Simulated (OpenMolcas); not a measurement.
# triplet PN, step by step

Aim: the energy (UHF/STO-3G), then the energy (CASSCF(4,4)/STO-3G), then a single-point energy (CASPT2(4,4)/STO-3G), then the energy (SC-NEVPT2(4,4)/STO-3G), then the energy (MRCI(4,4)/STO-3G) of triplet PN. 

The calculation is run with OpenMolcas 26.06.

## (1) The molecule

The species is PN (2 atoms), meant as a triplet with charge 0. As SMILES of the parent species, `N#P`. The bond length is the one measured for the parent species. That shape belongs to the parent species and isn't relaxed for this state.

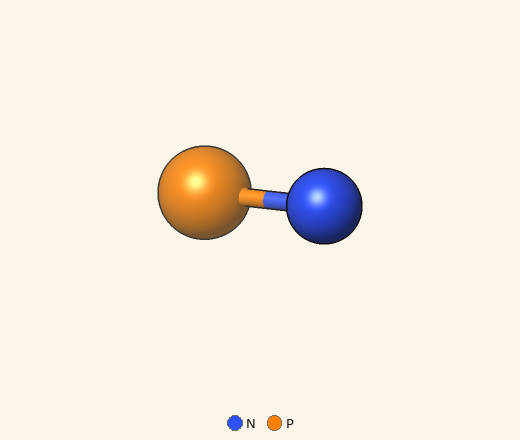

Viewed from a chosen angle; nitrogen blue, phosphorus orange.

## (2) A single-point energy at UHF/STO-3G (run 1)

step1.input

```
* NP Hartree-Fock

&gateway
 baslib
 $CurrDir
 coord
 2
 bohr
 N      0.00000000     0.00000000     0.00000000
 P      0.00000000     0.00000000     2.81732843
 basis
 STO-3G
 group
 NoSym

&seward

&scf
 uhf
 spin
 3
 scramble
 0.25
 prorbitals
 1 1
```

The basis set STO-3G is read from a file made from the Basis Set Exchange's data (not shown).

Command:

```
$ export MOLCAS_MEM=1860
$ pymolcas step1.input > step1.log
```

Log:

```text
--- Start Module: gateway ---
[...]
--- Stop Module: gateway /rc=_RC_ALL_IS_WELL_ ---
--- Start Module: seward ---
[...]
      Basis functions           14
--- Stop Module: seward /rc=_RC_ALL_IS_WELL_ ---
--- Start Module: scf ---
[...]
       Convergence after  47 Iterations
[...]
::    Total SCF energy                               -390.5001494483
[...]
      Total spin, S                                     1.1237105936
[...]
      Total electronic charge=   22.000000
      Total            charge=   -0.000000
[...]
      Dipole Moment (debye):
      Origin of the operator (angstrom)=    0.0000    0.0000    1.0267
                   X=  9.5898E-05               Y= -2.7779E-05               Z=  1.4557E+00           Total=  1.4557E+00
      Quadrupole Moment (debye*angstrom):
[...]
--- Stop Module: scf /rc=_RC_ALL_IS_WELL_ ---
[...]
```

It took 2 s on 1 thread of Arm Neoverse V2, shared host; peak memory 0.37 GiB.

## (3) The energy at CASSCF(4,4)/STO-3G (run 2)

step2.inp

```
* NP CASSCF

&GATEWAY
  BasLib
  $CurrDir
  Coord
  2
  bohr
  N      0.00000000     0.00000000     0.00000000
  P      0.00000000     0.00000000     2.81732843
  Basis
  STO-3G
  Group
  NoSym

&SEWARD

&RASSCF
  FileOrb
  $CurrDir/step1.UnaOrb
  Spin
  3
  Nactel
  4 0 0
  Inactive
  9
  Ras2
  4
  OrbListing
  Nothing
```

The basis set STO-3G is read from a file made from the Basis Set Exchange's data (not shown).

Command:

```
$ export MOLCAS_MEM=1860
$ pymolcas step2.inp > step2.log
```

Log:

```text
--- Start Module: gateway ---
[...]
--- Stop Module: gateway /rc=_RC_ALL_IS_WELL_ ---
--- Start Module: seward ---
[...]
      Basis functions           14
--- Stop Module: seward /rc=_RC_ALL_IS_WELL_ ---
--- Start Module: rasscf ---
[...]
      Number of active orbitals                  4
[...]
      Spin quantum number                      1.0
[...]
      Active orbitals                            4
[...]
      Number of CSFs                            15
[...]
      Number of root(s) required                 1
[...]
      Convergence after  7 iterations
[...]
      printout of CI-coefficients larger than  0.05 for root  1
      energy=    -390.563825
      conf/sym  1111     Coeff  Weight
             1  2uu0  -0.67721 0.45861
             4  u20u   0.67721 0.45861
            12  u02u  -0.20344 0.04139
            15  0uu2   0.20344 0.04139
      Natural orbitals and occupation numbers for root  1
      sym 1:   1.417224   1.417224   0.582776   0.582776
      ************************************************************************************************************************
      *                                                    Final results                                                     *
[...]
::    RASSCF root number  1 Total energy:   -390.56382483
[...]
      Total electronic charge=   22.000000
      Total            charge=   -0.000000
[...]
      Dipole Moment (debye):
      Origin of the operator (angstrom)=    0.0000    0.0000    1.0267
                   X=  3.3156E-05               Y= -3.6033E-05               Z=  1.3931E+00           Total=  1.3931E+00
      Quadrupole Moment (debye*angstrom):
[...]
--- Stop Module: rasscf /rc=_RC_ALL_IS_WELL_ ---
[...]
```

It took 1.4 s on 1 thread of Arm Neoverse V2, shared host; peak memory 0.37 GiB.

## (4) The energy at CASPT2(4,4)/STO-3G (run 3)

step3.input

```
* NP CASPT2
&GATEWAY
BasLib=$CurrDir
Coord
2
bohr
N      0.00000000     0.00000000     0.00000000
P      0.00000000     0.00000000     2.81732843
Basis=STO-3G
Group=NoSym
&SEWARD
&RASSCF
FileOrb=$CurrDir/step2.RasOrb
Spin=3
Nactel=4 0 0
Inactive=9
Ras2=4
OrbListing=Nothing
&CASPT2
Imaginary=0.1
Frozen=6
```

The basis set STO-3G is read from a file made from the Basis Set Exchange's data (not shown).

Command:

```
$ export MOLCAS_MEM=1860
$ pymolcas step3.input > step3.log
```

Log:

```text
--- Start Module: gateway ---

                                              &GATEWAY

                       available to each process: 1.9 GB of memory, 1 thread

 Basis Set     1 Label: N.STO-3G
 Basis set is read from library:.
 basistype.tbl is not found

 Basis Set     2 Label: P.STO-3G
 Basis set is read from library:.
 basistype.tbl is not found

++    Symmetry information:
      ---------------------

                    Character Table for C1

                             E
                    a        1  x, y, xy, Rz, z, xz, Ry, yz, Rx, I
--

++    Basis set information:
      ----------------------

      Basis set label: N.STO-3G.........

      Electronic valence basis set:
      ------------------
      Associated Effective Charge   7.000000 au
      Associated Actual Charge      7.000000 au
      Nuclear Model: Point charge

      Shell  nPrim  nBasis  Cartesian Spherical Contaminant
         s       6       2        X
         p       3       1        X

      Basis set label: P.STO-3G.........

[... 72 lines left out ...]
      Nuclear repulsion energy =   37.26935024
[... 76 lines left out ...]
      Convergence after  4 iterations
[... 10 lines left out ...]
      printout of CI-coefficients larger than  0.05 for root  1
[... 1 line left out ...]
      conf/sym  1111     Coeff  Weight
[... 9 lines left out ...]
      *                                                    Final results                                                     *
[... 6 lines left out ...]
      RASSCF energy for state  1                   -390.56382483
[... 12 lines left out ...]
::    RASSCF root number  1 Total energy:   -390.56382483
[... 29 lines left out ...]
      Dipole Moment (debye):
[... 28 lines left out ...]
      Spin density orbitals for root   1 are written to the SPDORB.1 file
[... 52 lines left out ...]
      Imaginary shift                            0.10
[... 3 lines left out ...]
--------------------------------------------------------------------------------
 Estimated memory requirements:
  POLY3 :                   250665
  RHS:                      252592
  SIGMA :                   250768
  PRPCTL:                        0
 Available workspace:    232490519

++ CASPT2 computation for group   1

********************************************************************************
 Multi-State initialization phase begins for group   1
--------------------------------------------------------------------------------
********************************************************************************
 Compute H0 matrices for state    1
--------------------------------------------------------------------------------
--------------------------------------------------------------------------------
 H0 matrices have been computed.

********************************************************************************
  CASPT2 EQUATION SOLUTION
--------------------------------------------------------------------------------
 Invalid disk address                    -8
 I/O error in DaFile_checkarg
 Unit =                    45

--- Stop Module: caspt2 /rc=-6 ---

.########################.
.# Non-zero return code #.
.########################.

    Timing: Wall=1.27 User=0.99 System=0.27
```

It took 1.4 s on 1 thread of Arm Neoverse V2, shared host; peak memory 0.37 GiB.

The job broke off with an error.

## (5) The energy at SC-NEVPT2(4,4)/STO-3G (run 4)

step4.input

```
>>> EXPORT MOLCAS_PRINT=2

&gateway
 baslib=$CurrDir
 coord
 2
 bohr
 N      0.00000000     0.00000000     0.00000000
 P      0.00000000     0.00000000     2.81732843
 basis=STO-3G
 group=NoSym

&seward

&rasscf
 fileorb=$CurrDir/step2.RasOrb
 spin=3
 nactel=4 0 0
 inactive=9
 ras2=4
 orblisting=Nothing

&caspt2
 sc-nevpt2
 frozen=6
```

The basis set STO-3G is read from a file made from the Basis Set Exchange's data (not shown).

Command:

```
$ export MOLCAS_MEM=1860
$ pymolcas step4.input > step4.log
```

Log:

```text
--- Start Module: gateway ---
[...]
--- Stop Module: gateway /rc=_RC_ALL_IS_WELL_ ---
[...]
      Basis functions           14
[...]
--- Start Module: rasscf ---
[...]
      Number of active orbitals                  4
[...]
      Spin quantum number                      1.0
[...]
      Active orbitals                            4
[...]
      Number of CSFs                            15
[...]
      Number of root(s) required                 1
[...]
      Convergence after  4 iterations
[...]
      printout of CI-coefficients larger than  0.05 for root  1
      energy=    -390.563825
      conf/sym  1111     Coeff  Weight
             1  2uu0  -0.67721 0.45861
             4  u20u   0.67721 0.45861
            12  u02u  -0.20344 0.04139
            15  0uu2   0.20344 0.04139
      Natural orbitals and occupation numbers for root  1
      sym 1:   1.417223   1.417223   0.582777   0.582777
      ************************************************************************************************************************
      *                                                    Final results                                                     *
[...]
::    RASSCF root number  1 Total energy:   -390.56382483
[...]
      Total electronic charge=   22.000000
      Total            charge=   -0.000000
[...]
      Dipole Moment (debye):
      Origin of the operator (angstrom)=    0.0000    0.0000    1.0267
                   X=  1.7081E-05               Y= -2.0958E-05               Z=  1.3932E+00           Total=  1.3932E+00
      Quadrupole Moment (debye*angstrom):
[...]
--- Stop Module: rasscf /rc=_RC_ALL_IS_WELL_ ---
--- Start Module: caspt2 ---
[...]
 ###    WARNING: User changed nr of frozen orbitals.                         ###
 ###############################################################################
[...]
      E2 (Variational):          -0.0322838785
[...]
      E2 (Variational):          -0.0320668536
      Total energy:            -390.5958916800
[...]
      Reference weight:           0.98308
[...]
::    SC-NEVPT2 Root  1     Total energy:   -390.59589168
[...]
--- Stop Module: caspt2 /rc=_RC_ALL_IS_WELL_ ---
[...]
```

Run time: 1.4 s. Hardware: 1 thread of Arm Neoverse V2, shared host; peak memory 0.37 GiB.

## (6) The energy at MRCI(4,4)/STO-3G (run 5)

step5.input

```
* NP MRCI
&GATEWAY
BasLib = $CurrDir
Coord
2
bohr
N      0.00000000     0.00000000     0.00000000
P      0.00000000     0.00000000     2.81732843
Basis = STO-3G
Group = NoSym
&SEWARD
&RASSCF
FileOrb = $CurrDir/step2.RasOrb
Spin = 3
Nactel = 4 0 0
Inactive = 9
Ras2 = 4
OrbListing = Nothing
&MOTRA
LumOrb
Frozen = 6
&GUGA
Electrons = 10
Spin = 3
Inactive = 3
Active = 4
CIAll = 1
&MRCI
SDCI
```

The basis set STO-3G is read from a file made from the Basis Set Exchange's data (not shown).

Command:

```
$ export MOLCAS_MEM=1860
$ pymolcas step5.input > step5.log
```

Log:

```text
--- Start Module: gateway ---
[...]
--- Stop Module: gateway /rc=_RC_ALL_IS_WELL_ ---
[...]
      Basis functions           14
[...]
      Number of active orbitals                  4
[...]
      Spin quantum number                      1.0
[...]
      Active orbitals                            4
[...]
      Number of CSFs                            15
[...]
      Number of root(s) required                 1
[...]
      Convergence after  4 iterations
[...]
      printout of CI-coefficients larger than  0.05 for root  1
      energy=    -390.563825
      conf/sym  1111     Coeff  Weight
             1  2uu0  -0.67721 0.45861
             4  u20u   0.67721 0.45861
            12  u02u  -0.20344 0.04139
            15  0uu2   0.20344 0.04139
      Natural orbitals and occupation numbers for root  1
      sym 1:   1.417223   1.417223   0.582777   0.582777
      ************************************************************************************************************************
      *                                                    Final results                                                     *
[...]
::    RASSCF root number  1 Total energy:   -390.56382483
[...]
      Dipole Moment (debye):
      Origin of the operator (angstrom)=    0.0000    0.0000    1.0267
                   X=  1.7081E-05               Y= -2.0958E-05               Z=  1.3932E+00           Total=  1.3932E+00
      Quadrupole Moment (debye*angstrom):
[...]
      *** WARNING: Default frozen orbitals is overwritten by user input.
      *** Default values:   6
[...]
--- Start Module: guga ---
[...]
--- Stop Module: guga /rc=_RC_ALL_IS_WELL_ ---
--- Start Module: mrci ---
[...]
       (But an ACPF correction will be computed)
       USE THE DEFAULT ACPF G-VALUE GFAC=  0.20000000000000001
[...]
                      CI ENERGY:  -390.60583521
[...]
                ACPF CORRECTION:    -0.00105585
[...]
      Total electronic charge=   22.000000
      Total            charge=   -0.000000
[...]
     ACPF CORRECTION:     -0.00105585
[...]
  CI State   1     Total energy:   -390.60583521     QDav:     -0.00132816     QACPF:     -0.00105585
[...]
--- Stop Module: mrci /rc=_RC_ALL_IS_WELL_ ---
[...]
```

Run time: 1.7 s. Hardware: 1 thread of Arm Neoverse V2, shared host; peak memory 0.37 GiB.

## (7) What came out

| quantity | value |
| --- | --- |
| run 1, UHF/STO-3G: total energy | -390.50015 Eh |
| run 1, UHF/STO-3G: dipole moment | 1.46 D |
| run 1, UHF/STO-3G: HOMO energy (highest over α and β) | -5.33 eV |
| run 1, UHF/STO-3G: LUMO energy (lowest over α and β) | 3.93 eV |
| run 1, UHF/STO-3G: ⟨S²⟩ | 2.386 |
| run 2, CASSCF(4,4)/STO-3G: total energy | -390.56382 Eh |
| run 2, CASSCF(4,4)/STO-3G: dipole moment (CASSCF density) | 1.39 D |
| run 4, SC-NEVPT2(4,4)/STO-3G: total energy | -390.59589 Eh |
| run 4, SC-NEVPT2(4,4)/STO-3G: dipole moment (CASSCF density) | 1.39 D |
| run 5, MRCI(4,4)/STO-3G: total energy | -390.60584 Eh |
| run 5, MRCI(4,4)/STO-3G: dipole moment (CASSCF density) | 1.39 D |
| run 3, CASPT2(4,4)/STO-3G | no result (crashed) |

In words: ⟨S²⟩ (run 1, UHF/STO-3G) is 2.39 where a pure triplet has 2.00: the reference is spin-contaminated. 1 of the 5 runs did not end normally.
